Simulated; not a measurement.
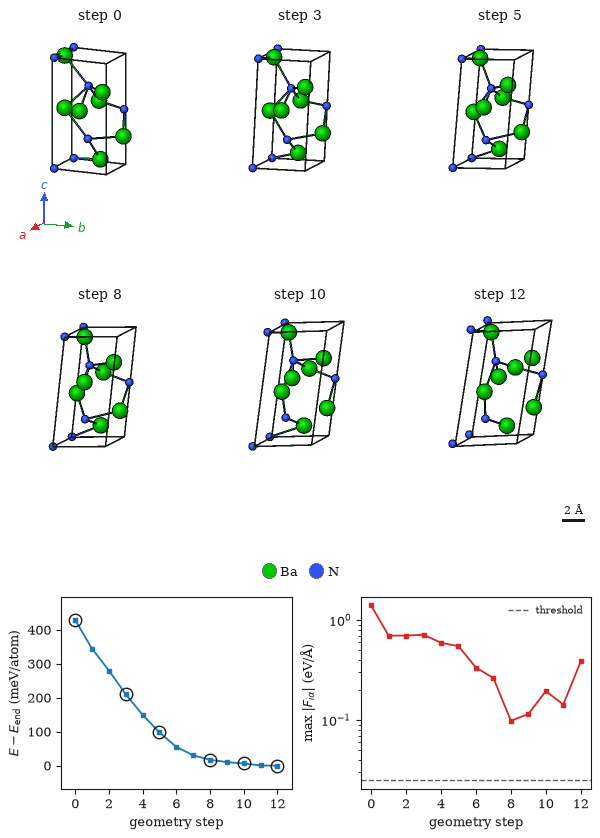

Frames of a relaxation of a crystal of Ba₃N₂ (a generated structure, set up in P1) (coarse preliminary run), marked on the history of the run. The picture is a ball-and-stick view of the cell of the calculation, seen slightly off an axis.

All numbers below come from an electronic-structure code, DFT PBE, scalar-relativistic, plane waves, PAW. Settings: plane-wave cutoff 420 eV; k-point mesh 4 × 4 × 2; occupations gaussian; smearing width 0.2 eV; no spin polarisation; cell and atoms relaxed; force threshold 0.025 eV/Å; at most 60 steps.

### Describe the path.

The run was cut off at its time limit before the relaxation converged, so the last structure is only a point on the way. An N atom moves most relative to the cell: 1.46 Å along [−1 −3 −1]. By element the largest moves are N 1.46 Å, Ba 1.22 Å. Cell: a 5.242 → 4.361 Å (−16.8 %), b 5.481 → 6.281 Å (+14.6 %), c 10.661 → 11.212 Å (+5.2 %), α 91.8° → 74.3°, β 90.1° → 91.6°, γ 88.8° → 90.4°. Volume −3.5 %. Some distances before and after: Ba–N 3.649 → 5.389 Å, Ba–N 3.927 → 2.404 Å, Ba–N 3.669 → 2.498 Å, Ba–N 3.561 → 4.702 Å. New bonds form: Ba–N (3.93 → 2.40 Å). Bonds break: Ba–N (2.76 → 3.87 Å). Bond angles that change, for instance: Ba–N–Ba 164.3° → 112.2°, N–Ba–N 164.3° → 112.2°, Ba–N–Ba 166.6° → 115.9°. The space group stays P1 (No. 1). After 12 geometry steps the energy has fallen by 429 meV per atom. The largest force component goes from 1.4 to 0.39 eV/Å. Pressure: −1.57 GPa at the start and −0.22 GPa at the end. From step 0 to 3: a Ba atom moves most (0.48 Å), volume −7.0 %, energy −219 meV per atom. From step 3 to 5: a Ba atom moves most (0.33 Å), volume −2.6 %, energy −112 meV per atom. From step 5 to 8: a Ba atom moves most (0.52 Å), volume −0.9 %, energy −80.6 meV per atom. From step 8 to 10: an N atom moves most (0.23 Å), volume +3.0 %, energy −10.8 meV per atom. From step 10 to 12: Ba and N atoms move most (0.29 Å), volume +4.5 %, energy −6.5 meV per atom.

```tsv
step	E − E(0), meV/atom	largest force component, eV/Å	pressure, GPa	volume, Å³/atom
0	0.00	1.4030	-1.57	30.607
1	-84.50	0.7005	-1.14	29.637
2	-148.79	0.7014	-0.68	28.966
3	-218.83	0.7148	-0.36	28.460
4	-279.37	0.5945	0.11	28.118
5	-331.19	0.5484	0.33	27.711
6	-373.80	0.3353	0.42	27.464
7	-398.69	0.2636	0.31	27.373
8	-411.79	0.0982	0.16	27.459
9	-418.66	0.1152	0.40	27.756
10	-422.60	0.1948	0.27	28.270
11	-428.55	0.1432	-0.30	28.959
12	-429.14	0.3861	-0.22	29.546
```

Cost: the PBE cell relaxation behind this (10 atoms in its input) was stopped at its time limit after 8.4 min of wall time on one thread of Arm Neoverse V1, with a peak memory of 0.58 GiB. Command: `dft run input.yaml --threads 1 --pin off --max-ram 2560MiB --backend cpu --events-out ev --progress --plain --runs-dir out`. The host was shared with other jobs. The program was a development build.
